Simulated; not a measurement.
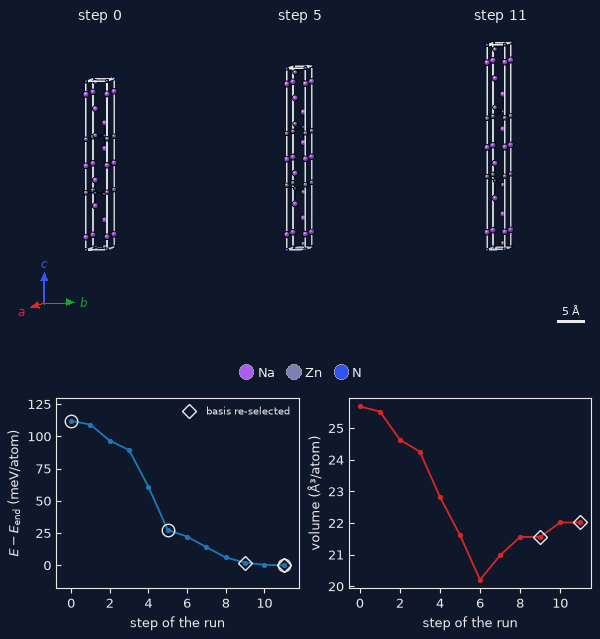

Frames of a relaxation of a crystal of Na3Zn2N (a generated structure, set up in R-3m) (coarse preliminary run), marked on the history of the run. The picture is a ball-and-stick view of the conventional cell (3 times the calculation's cell), seen slightly off an axis. Lengths and directions refer to the drawn axes.

The calculation used an electronic-structure code, DFT PBE, scalar-relativistic, plane waves, PAW.

The input:
```yaml
crystal:
  lattice:
    - [2.035954707, 1.1754589981, 10.73330131]
    - [-2.035954707, 1.1754589981, 10.73330131]
    - [0.0, -2.3509179962, 10.73330131]
  atoms:
    - { symbol: Na, position: [0.5, 0.5, 0.5] }
    - { symbol: Na, position: [0.9238106515, 0.9238106515, 0.9238106515] }
    - { symbol: Na, position: [0.0761893485, 0.0761893485, 0.0761893485] }
    - { symbol: Zn, position: [0.658528486, 0.658528486, 0.658528486] }
    - { symbol: Zn, position: [0.341471514, 0.341471514, 0.341471514] }
    - { symbol: "N", position: [0.0, 0.0, 0.0] }
basis:
  ecutwfc: 420
kpoints:
  mp_grid: { grid: [6, 6, 6] }
hamiltonian:
  xc: pbe
scf:
  occupations: { method: gaussian, width: 0.1 }
  lower_state_search: "off"
output:
  forces: true
  stress: true
  eigenvalues: true
relax:
  adjacent_minimum: "off"
  f_tol: 0.04
  max_steps: 70
  cell: { stress_tol: 0.4 }
```

Run as
```bash
dft run input.yaml --threads 1 --pin off --max-ram 2560MiB --backend cpu --events-out ev --progress --plain --runs-dir out
```

> What happens along the run?

The largest moves relative to the cell, 0.63 Å, are those of Zn4 and Zn5. Zn4 goes along −c. By element the largest moves are Zn 0.63 Å, Na 0.35 Å. N stays in place. The volume changes by −14.3 %, with a = b 4.072 → 3.422 Å (−16.0 %), c 32.200 → 39.088 Å (+21.4 %). Near-neighbour distances that change, for instance: Na2–N6 2.453 → 3.331 Å, Zn4–Zn5 2.409 → 2.744 Å, Zn4–N6 2.365 → 2.193 Å. Bond angles that change, for instance: Zn4–N6–Zn4 118.8° → 102.5°, N6–Zn4–N6 118.8° → 102.5°, Zn4–N6–Zn5 61.2° → 77.5°. The space group stays R-3m (No. 166). Over 9 accepted moves (11 points after the start) the energy falls by 112 meV per atom. Largest force component: 0.25 eV/Å at the start, 0.021 eV/Å at the end. Pressure: 0.00 GPa at the start and −0.06 GPa at the end. The SCF was repeated twice at an unchanged geometry on a basis and grid sized afresh for the cell, which shifted the energy by 3.9 meV per atom at most. The run took 2.3 min on 1 thread of Arm Neoverse V1 (shared host), peak memory 0.46 GiB. Energy changes below include the shifts from bases selected anew. From step 0 to 5: Zn atoms move most (0.56 Å), volume −15.8 %, energy −84.6 meV per atom. From step 5 to 11: Na atoms move most (0.02 Å), volume +1.8 %, energy −27.5 meV per atom.

```tsv
step	E − E(0), meV/atom	largest force component, eV/Å	pressure, GPa	volume, Å³/atom	note
0	0.00	0.2516	0.00	25.687	
1	-2.87	0.2585	0.02	25.525	
2	-15.35	0.2783	0.00	24.638	
3	-22.61	0.2430	0.06	24.253	
4	-51.07	0.2263	-0.18	22.825	
5	-84.62	0.0793	0.26	21.621	
6	-89.73	0.7153	0.74	20.208	
7	-97.93	0.5886	1.24	20.980	
8	-105.98	0.0111	-0.16	21.562	
9	-109.91	0.0098	0.10	21.562	same geometry, new basis
10	-111.65	0.0207	-0.08	22.019	
11	-112.07	0.0206	-0.06	22.019	same geometry, new basis
```
